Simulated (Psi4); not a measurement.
**C2HF3 (trifluoroethylene) at B2PLYP/def2-SVPD (density fitting for correlation)**

Aim: the vertical ionisation energy of C2HF3 (trifluoroethylene) at B2PLYP/def2-SVPD (density fitting for correlation), from 2 runs. 

The results are computed with Psi4 1.11.

1 further run of the same task is left out (set aside as unsound or not needed).

## 1. The system as given

C2HF3 has 6 atoms, charge 0, and is taken as a singlet. SMILES: `FC=C(F)F`. The coordinates come from a PBE0-D4/def2-TZVP relaxation.

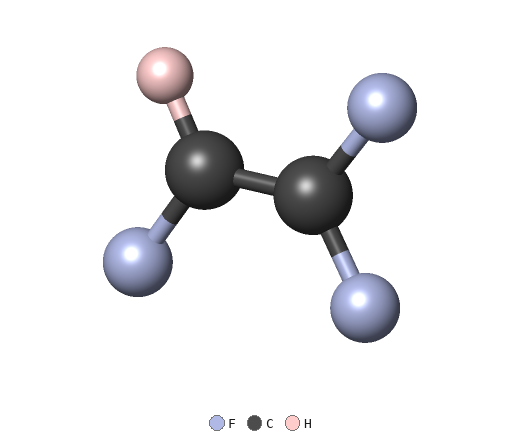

Viewed from a chosen angle; fluorine light blue, carbon dark grey, hydrogen pink.

## 2. A single-point energy at B2PLYP/def2-SVPD (density fitting for correlation)

c2hf3.json reads:

```json
{
 "schema_name": "qcschema_input",
 "schema_version": 1,
 "molecule": {
  "schema_name": "qcschema_molecule",
  "schema_version": 2,
  "symbols": ["F", "C", "C", "F", "F", "H"],
  "geometry": [-1.67429735, -1.46567158, 2.4791317, -0.66764024, 0.34317426, 1.04615238, 0.64760914, -0.22922378, -0.99512978, 1.09188375, -2.52108362, -1.80525537, 1.67335248, 1.48721446, -2.46250211, -0.99135032, 2.26464779, 1.6504868],
  "molecular_charge": 0,
  "molecular_multiplicity": 1,
  "fix_symmetry": "c1"
 },
 "driver": "energy",
 "model": {
  "method": "b2plyp",
  "basis": "def2-SVPD"
 },
 "keywords": {
  "reference": "rks",
  "puream": true,
  "e_convergence": 1e-09,
  "d_convergence": 1e-08,
  "scf_type": "pk",
  "dft_radial_points": 99,
  "dft_spherical_points": 590,
  "num_frozen_docc": 5
 }
}
```

The run is started by

```bash
$ psi4 --qcschema c2hf3.json -n 1 --memory 1600MB
```

stdout:

```text
[...]
  Running in c1 symmetry.
[...]
  Nuclear repulsion =  173.973934946271527
[...]
  Multiplicity = 1
[...]
  Nalpha       = 20
  Nbeta        = 20
[...]
    Number of basis functions: 117
[...]
   @RKS iter   1:  -375.39634592156557   -2.45131e-01   3.47994e-03 DIIS/ADIIS
[...]
   @RKS iter  11:  -375.46015404650439   -1.22213e-11   6.83471e-09 DIIS
[...]
    Orbital Energies [Eh]
    ---------------------
    Doubly Occupied:
       1A    -25.432284     2A    -25.432221     3A    -25.404926
       4A    -10.826856     5A    -10.738698     6A     -1.471250
       7A     -1.409092     8A     -1.400093     9A     -0.917570
      10A     -0.766196    11A     -0.706898    12A     -0.689938
      13A     -0.654531    14A     -0.622641    15A     -0.583215
      16A     -0.577628    17A     -0.573998    18A     -0.551884
      19A     -0.498963    20A     -0.330202
[...]
  @RKS Final Energy:  -375.46015404650439
   => Energetics <=
    Nuclear Repulsion Energy =            173.9739349462715268
    One-Electron Energy =                -865.0582598261547673
    Two-Electron Energy =                 335.9777393403707038
    DFT Exchange-Correlation Energy =     -20.3535685069918095
    Empirical Dispersion Energy =           0.0000000000000000
    VV10 Nonlocal Energy =                  0.0000000000000000
    Total Energy =                       -375.4601540465043854
[...]
 Multipole Moments:
 ------------------------------------------------------------------------------------
     Multipole            Electronic (a.u.)      Nuclear  (a.u.)        Total (a.u.)
 ------------------------------------------------------------------------------------
 L = 1.  Multiply by 2.5417464519 to convert [e a0] to [Debye]
 Dipole X            :          0.7399429           -0.7984015           -0.0584586
 Dipole Y            :         -1.3015216            1.8358430            0.5343214
 Dipole Z            :         -1.2045550            1.3244476            0.1198926
 Magnitude           :                                                    0.5507187
[...]
```

The result, in JSON:

```text
{
 "driver": "energy",
 "model": {
  "method": "b2plyp",
  "basis": "def2-SVPD"
 },
 "success": true,
 "return_result": -375.7348368762788,
 "properties": {
  "calcinfo_nbasis": 117,
  "calcinfo_nmo": 117,
  "calcinfo_nalpha": 20,
  "calcinfo_nbeta": 20,
  "calcinfo_natom": 6,
  "nuclear_repulsion_energy": 173.97393494627153,
  "return_energy": -375.7348368762788,
  "scf_one_electron_energy": -865.0582598261548,
  "scf_two_electron_energy": 335.9777393403707,
  "scf_xc_energy": -20.35356850699181,
  "scf_dipole_moment": [-0.0584586182597151, 0.5343214423580918, 0.11989259058846846],
  "scf_total_energy": -375.4601540465044,
  "scf_iterations": 11
 }
}
```

Wall time 26 s (1 thread of Intel Xeon at 2.70GHz, shared host); peak memory 0.69 GiB.

## 3. The doublet cation at the same level

input.inp reads:

```
memory 1600 MB

molecule {
  1 2
  F
  C 1 1.332299
  C 2 1.320226 1 120.77303
  F 3 1.307647 2 125.15623 1 -0.00329
  F 3 1.312476 4 111.93406 2 179.99605
  H 2 1.079582 3 122.82721 4 -179.99264
  symmetry c1
}

set basis def2-SVPD
set reference uks
set puream true
set e_convergence 1e-09
set d_convergence 1e-08
set scf_type pk
set dft_radial_points 99
set dft_spherical_points 590
set num_frozen_docc 5
set maxiter 100

energy("b2plyp")
```

The run is started by

```bash
$ psi4 -i input.inp -o input.out -n 1
```

input.out:

```text
[...]
  Running in c1 symmetry.
[...]
  Nuclear repulsion =  173.973909180387977
[...]
  Multiplicity = 2
[...]
  Nalpha       = 20
  Nbeta        = 19
[...]
    Number of basis functions: 117
[...]
   @UKS iter   1:  -375.02169505664364    1.29518e-01   3.35718e-03 DIIS/ADIIS
[...]
   @UKS iter  15:  -375.08288834588637   -5.11591e-13   6.80613e-09 DIIS
[...]
   @S^2 Observed:                7.532890378E-01
[...]
    Orbital Energies [Eh]
    ---------------------
    Alpha Occupied:
       1A    -25.727528     2A    -25.724747     3A    -25.711757
       4A    -11.182395     5A    -11.094276     6A     -1.760575
       7A     -1.701860     8A     -1.691103     9A     -1.268100
      10A     -1.051360    11A     -0.995863    12A     -0.985198
      13A     -0.955367    14A     -0.912809    15A     -0.883895
      16A     -0.860354    17A     -0.856460    18A     -0.827193
      19A     -0.794399    20A     -0.672479
    Alpha Virtual:
      21A     -0.259647    22A     -0.178608    23A     -0.148429
      24A     -0.105871    25A     -0.062771    26A     -0.056916
[...]
  @UKS Final Energy:  -375.08288834588637
   => Energetics <=
    Nuclear Repulsion Energy =            173.9739091803879774
    One-Electron Energy =                -853.2507135628111428
    Two-Electron Energy =                 324.3506054066922388
    DFT Exchange-Correlation Energy =     -20.1566893701554299
    Empirical Dispersion Energy =           0.0000000000000000
    VV10 Nonlocal Energy =                  0.0000000000000000
    Total Energy =                       -375.0828883458863743
[...]
 Multipole Moments:
 ------------------------------------------------------------------------------------
     Multipole            Electronic (a.u.)      Nuclear  (a.u.)        Total (a.u.)
 ------------------------------------------------------------------------------------
 L = 1.  Multiply by 2.5417464519 to convert [e a0] to [Debye]
 Dipole X            :         -0.0001131            0.0002034            0.0000904
 Dipole Y            :         -1.2846582            2.3877713            1.1031131
 Dipole Z            :          0.0508387            0.2459146            0.2967533
 Magnitude           :                                                    1.1423314
[...]
```

It took 43 s on 1 thread of Intel Xeon at 2.70GHz, shared host; peak memory 0.7 GiB.

## 4. Outcome

At B2PLYP/def2-SVPD (density fitting for correlation), 5 core orbitals frozen:

```
                                                                quantity          value
                                             singlet C2HF3: total energy  -375.73484 Eh
                        singlet C2HF3: HOMO energy (SCF part's orbitals)       -8.99 eV
                        singlet C2HF3: LUMO energy (SCF part's orbitals)        1.18 eV
                      singlet C2HF3: HOMO–LUMO gap (SCF part's orbitals)       10.16 eV
                                            doublet cation: total energy  -375.35212 Eh
doublet cation: HOMO energy (SCF part's orbitals) (highest over α and β)      -18.30 eV
 doublet cation: LUMO energy (SCF part's orbitals) (lowest over α and β)      -11.56 eV
                                                    doublet cation: ⟨S²⟩          0.753
                      vertical ionisation energy (to the doublet cation)      10.414 eV
```

In words: Removing an electron at fixed nuclei costs 10.41 eV (240 kcal/mol). The negative HOMO energy of the first species, 8.99 eV, lies 1.43 eV below that difference.
